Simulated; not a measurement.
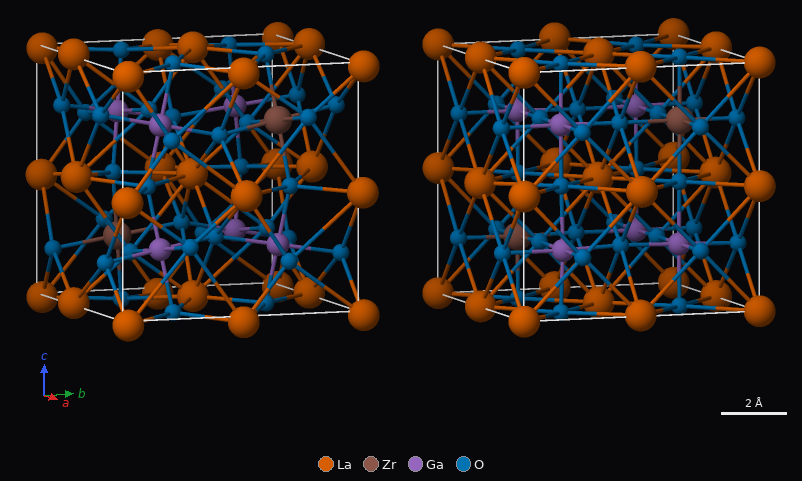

Two geometries of a defect cell of composition La₈Zr₂Ga₆O₂₄, drawn at one scale. One is the start of a relaxation, the other its converged end. The picture is a ball-and-stick view of the cell of the calculation, seen slightly off an axis.

These are results of an electronic-structure code, DFT, PBEsol, PAW, plane waves, not measurements. (plane-wave cutoff 420 eV; k-point mesh 1 × 1 × 1; mesh shifted by (0.25, 0.25, 0.25); collinear spin; atoms relaxed in a fixed cell; force threshold 0.03 eV/Å; at most 80 steps)

Which geometry has the lower energy?

The left one is the relaxed one. Over 21 geometry steps the energy falls by 3.456 eV per cell of the calculation. Largest force component: 4.7 eV/Å at the start, 0.026 eV/Å at the end. The largest moves, 0.47 Å, are those of O atoms. Largest moves by element: O 0.47 Å, La 0.25 Å, Ga 0.07 Å, Zr 0.04 Å. The cell stays as it was. Among the contacts that change: La–O 2.704 → 3.337 Å, La–O 2.734 → 3.333 Å, La–O 2.730 → 3.309 Å, La–O 2.724 → 3.287 Å. Among the angles between lasting bonds that change: Zr–O–Ga 179.6° → 153.6°, Zr–O–Ga 179.1° → 153.9°, Zr–O–Ga 178.3° → 153.6°. The run took 3.4 min on 7 threads of Arm Neoverse-V2, peak memory 1.6 GiB.

Limits of the set-up: the periodic images lie only 7.7 Å apart, so the values are limited by the cell's size.
